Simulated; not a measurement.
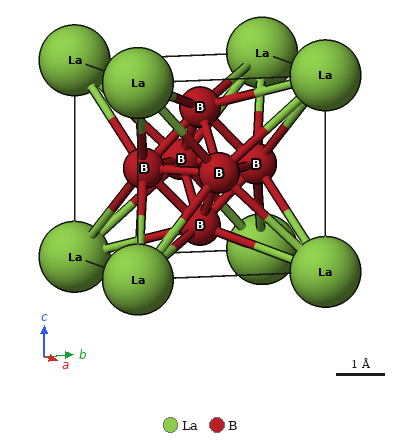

The structure (ball-and-stick view of the cell of the calculation, seen slightly off an axis).

**LaB6: single-point calculation**

The run: single-point calculation of LaB6 (Pm-3m, 7 atoms in the cell). Method and program: DFT, PBE, plane waves, PAW, no spin polarisation.

The structure was built on a prototype by a generator; it need not be a known phase.

The program's output:
```
Warning: basis.ecutwfc = 550 eV is below the records' recommended 710 eV, and the density's cutoff is lower with it unless basis.ecutrho_ratio is high enough to keep the records' density cutoff: compare with a run at a higher cutoff
Engine: dft, x86_64-unknown-linux-gnu
Pseudopotentials: kind: paw
Pseudopotential: La, paw, valence charge 11, recommended cutoff 600 eV (normal), La.paw
Pseudopotential: B, paw, valence charge 3, recommended cutoff 710 eV (normal), B.paw
Functional definition: PBE
  parameter kappa = 0.804
  parameter beta = 0.06672455060314922
  exchange = pbe_x(kappa = kappa, mu = beta*pi^2/3)
  correlation = pbe_c(beta = beta)
Crystal: 7 atoms, lattice volume = 71.719 Å³
Basis set: ecut = 550 eV, 2103 PW (Γ), exchange–correlation on 64×64×64 points (8 copies of the dense FFT grid, shifted against one another)
Bands: 22, of which v1, the nominal top of the filled ones, is band 15 counted from 1 (14 counted from 0)
Symmetry: 48 space group operations
Space group: Pm-3m (ITA 221), of the structure as read, at distance tolerance 4.2e-5 Å
k-points: 35 of 512
Non-local potential: La, projectors of the file, l = 0: 3, l = 1: 3, l = 2: 2, l = 3: 3
Non-local potential: B, projectors of the file, l = 0: 3, l = 1: 2
PAW form: soft (Blöchl's): semilocal exchange-correlation on the pseudo side does not see the compensation charge
PAW one-centre angular grid: La, 590 points (default); XC on 64 Gauss nodes
PAW one-centre angular grid: B, 110 points (default); XC on 64 Gauss nodes
Initial density: superposition of atomic densities (chi_scale 0.1, normalization cell, long waves kept (reshape's long-wave potential 0.00 eV rms))
Initial wavefunctions: pseudopotential atomic-orbital guess
Functional: x = pbe(κ = 0.804, μ = 0.2195149727645171), c = pbe(β = 0.06672455060314922)
SCF iter   1: F=—  HF=-7220.623709 eV  |F-HF|=—  |Δ(HF+E_count)|=         —  Δρ=7.05e-2  dr2=6.90e0  ethr=3.10e-3  ⟨swp⟩=7.0  Hψ=4852  notcnv=0
preconditioner: auto → Kerker (q_TF=auto, 2.346 Å⁻¹)  [metal: Δε(μ)=0.078 eV  Ē_g=11.446 eV  σ=0.100 eV  W_gap=0.42  n_scr=18 (ndim 8)  ℏωp=22.8 eV  f_vac=0.000  D(μ)=1.50/eV (n_scr^D=6)]
SCF iter   2: F=—  HF=-7219.073932 eV  |F-HF|=—  |Δ(HF+E_count)|=    1.55e0  Δρ=4.03e-2  dr2=2.43e0  ethr=3.10e-3  ⟨swp⟩=3.0  Hψ=1576  notcnv=0  defer=23
SCF iter   3: F=—  HF=-7218.293223 eV  |F-HF|=—  |Δ(HF+E_count)|=   7.81e-1  Δρ=4.80e-3  dr2=1.39e-2  ethr=3.10e-3  ⟨swp⟩=3.2  Hψ=1479  notcnv=0  defer=23
SCF iter   4: F=—  HF=-7218.293740 eV  |F-HF|=—  |Δ(HF+E_count)|=   5.16e-4  Δρ=1.24e-3  dr2=1.86e-3  ethr=4.79e-5  ⟨swp⟩=2.1  Hψ=1447  notcnv=0  defer=47
SCF iter   5: F=—  HF=-7218.294054 eV  |F-HF|=—  |Δ(HF+E_count)|=   3.14e-4  Δρ=3.74e-4  dr2=1.81e-4  ethr=6.42e-6  ⟨swp⟩=2.1  Hψ=1121  notcnv=0  defer=13
automatic band count: iteration 5 solves 21 bands in place of 22: the levels show a gap, and the empty bands left out lie too high to hold charge; the band table lists the bands solved (type scf.n_extra_bands for more)
SCF iter   6: F=—  HF=-7218.294003 eV  |F-HF|=—  |Δ(HF+E_count)|=   5.12e-5  Δρ=1.03e-4  dr2=6.09e-6  ethr=6.25e-7  ⟨swp⟩=2.1  Hψ=1221  notcnv=0  defer=13
SCF iter   7: F=—  HF=-7218.293876 eV  |F-HF|=—  |Δ(HF+E_count)|=   1.27e-4  Δρ=2.67e-5  dr2=5.31e-7  ethr=2.10e-8  ⟨swp⟩=2.7  Hψ=1337  notcnv=0  defer=13
SCF iter   8: F=-7218.293876 eV  HF=-7218.293876 eV  |F-HF|=5.06e-9  |Δ(HF+E_count)|=   3.56e-7  Δρ=5.01e-6  dr2=2.60e-8  ethr=3.45e-10  ⟨swp⟩=10.0  Hψ=4403  notcnv=0
SCF 1 converged in 8 iterations: F = -7218.293876 eV  dr2 = 2.60e-8
  greatest PAW one-centre occupation: 0.947 electrons in one spin orbital (limit 2), on the La atom at site 0 (counted from 0), in its partial waves of l = 0
```

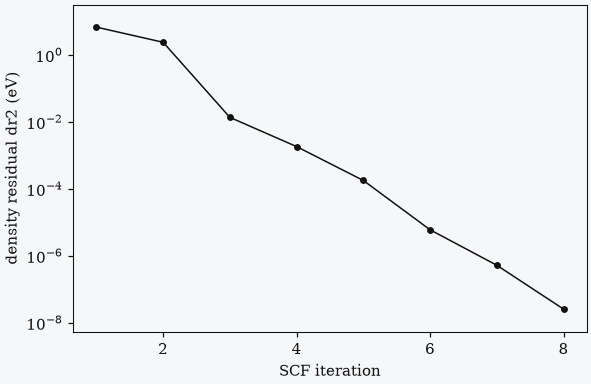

Convergence of the self-consistent field: density residual dr2 against the SCF iteration. The residual falls at every step.

```
SCF converged after 8 iterations
Free energy (F): -7218.293876 eV
Harris-Foulkes:  -7218.293876 eV  (|F-HF|=5.06e-9)
Internal energy: -7218.290047 eV  (E = F + TS)
E sigma→0 (E₀):  -7218.291962 eV
Entropy (-TS):   -0.003828 eV (-0.547 meV/atom)
Fermi energy:    12.106824 eV
--- Per-component energies (eV) ---
  E_band       = 49.465712
  E_kinetic    = 566.413204
  E_local      = -532.373037  (includes V_loc(G=0)·N_el)
  E_nonlocal   = 236.042437
  E_hartree    = 115.987710
  E_xc         = -358.339475
  E_vxc        = -396.723074  (∫ρ·V_xc dr)
  E_paw        = -5890.772526  (= ΣΔE_a)
  E_vpaw       = -55.868013  (= ΣTr[D̂ρ^β])
  E_aug_tail   = 0.000089  (compensation charges beyond the density's cutoff)
  E_ewald      = -1355.248448
  E_smearing   = -0.003828  (= −TS)
  E_closure    = 0.000000  (closes the sum)
  Σ components = -7218.293876   (vs F -7218.293876, Δ=0.00e0)
--- Forces (eV/Å), atoms counted from 1 ---
  atom   1  La    -0.00000000     0.00000000     0.00000000
  atom   2  B      0.00742118     0.00000000     0.00000000
  atom   3  B     -0.00742118    -0.00000000     0.00000000
  atom   4  B     -0.00000000     0.00000000     0.00742118
  atom   5  B     -0.00000000     0.00000000    -0.00742118
  atom   6  B     -0.00000000     0.00742118     0.00000000
  atom   7  B      0.00000000    -0.00742118     0.00000000
  max |Σ_I F_I| component: 1.39e-17 eV/Å
--- Stress (GPa, compression-positive) ---
       -0.039266       0.000000       0.000000
       -0.000000      -0.039266       0.000000
        0.000000       0.000000      -0.039266
  P = ⅓ Tr σ = -0.0393 GPa (-0.393 kbar)
--- Band table (eV; the first three rows and the last of 35) ---
  k-point 0: bands = ["-20.8777", "-4.6074", "-4.6074", "-4.6074", "-3.3643", "4.2656", "4.6343", "4.6343", "4.6343", "5.2099", "5.2099", "10.3098", "10.3098", "10.3098", "12.3734", "12.3734", "12.3734", "13.6804", "13.6804", "13.9566", "14.1310"]
  k-point 1: bands = ["-20.8742", "-4.7688", "-4.5957", "-4.5957", "-3.1934", "3.4454", "4.6261", "4.6261", "4.7655", "5.2715", "6.1248", "9.8922", "9.8922", "10.3593", "11.6981", "12.8351", "12.8351", "13.7072", "13.9770", "13.9814", "14.1494"]
  k-point 2: bands = ["-20.8655", "-5.0671", "-4.5669", "-4.5669", "-2.8557", "2.4918", "4.6013", "4.6013", "5.0187", "5.4348", "7.4096", "9.2688", "9.2688", "10.4861", "10.7180", "13.4292", "13.4292", "13.7118", "14.0485", "14.1515", "14.2021"]
  k-point 34: bands = ["-20.8070", "-4.8874", "-4.8874", "-4.8874", "-2.5148", "2.1478", "2.1478", "2.1478", "7.4681", "7.4681", "7.4681", "9.7730", "9.7730", "9.7730", "13.6015", "13.8822", "13.8822", "13.8822", "13.8975", "13.8975", "13.8975"]
```

The run was set up as follows.

Input:
```yaml
crystal:
  lattice:
    - [4.1547462316, 0.0, 0.0]
    - [0.0, 4.1547462316, 0.0]
    - [0.0, 0.0, 4.1547462316]
  atoms:
    - { symbol: La, position: [0.0, 0.0, 0.0] }
    - { symbol: B, position: [0.1998362634, 0.5, 0.5] }
    - { symbol: B, position: [0.8001637366, 0.5, 0.5] }
    - { symbol: B, position: [0.5, 0.5, 0.1998362634] }
    - { symbol: B, position: [0.5, 0.5, 0.8001637366] }
    - { symbol: B, position: [0.5, 0.1998362634, 0.5] }
    - { symbol: B, position: [0.5, 0.8001637366, 0.5] }
basis:
  ecutwfc: "550 eV"
kpoints:
  mp_grid: { grid: [8, 8, 8] }
hamiltonian:
  xc: pbe
  pseudopotentials: { kind: paw, source: dft }
scf:
  occupations: { method: gaussian, width: 0.1 }
output:
  forces: true
  eigenvalues: true
  stress: true
```

Launch command:
```bash
dft run input.yaml --threads 4 --pin off --max-ram 10240MiB --backend cpu --events-out ev --progress --plain --runs-dir out
```

Summary:

- outcome: converged
- space group (tolerance 0.01 Å): Pm-3m (221)
- electrons treated: 29
- free energy: −7218.2939 eV
- Fermi energy: 12.107 eV
- gap on the k-point mesh: none (metallic)
- pressure: −0.04 GPa
- largest force (length of the vector): 0.007 eV/Å
- hardware: 4 threads of Intel Xeon (Sapphire Rapids), 16 GiB of memory available, shared host
- wall time: 1.5 s (CPU time 5.2 s)
- peak memory: 0.45 GiB

Remarks:

Settings chosen away from the usual ones: hamiltonian.pseudopotentials set to {"kind": "paw", "source": "dft"}; basis.ecutwfc set to 550 eV (from 420). These settings are looser than, or depart from, a standard set-up, so the numbers are not reference values for this system. Warnings of the run: the cutoff is below the recommended one.
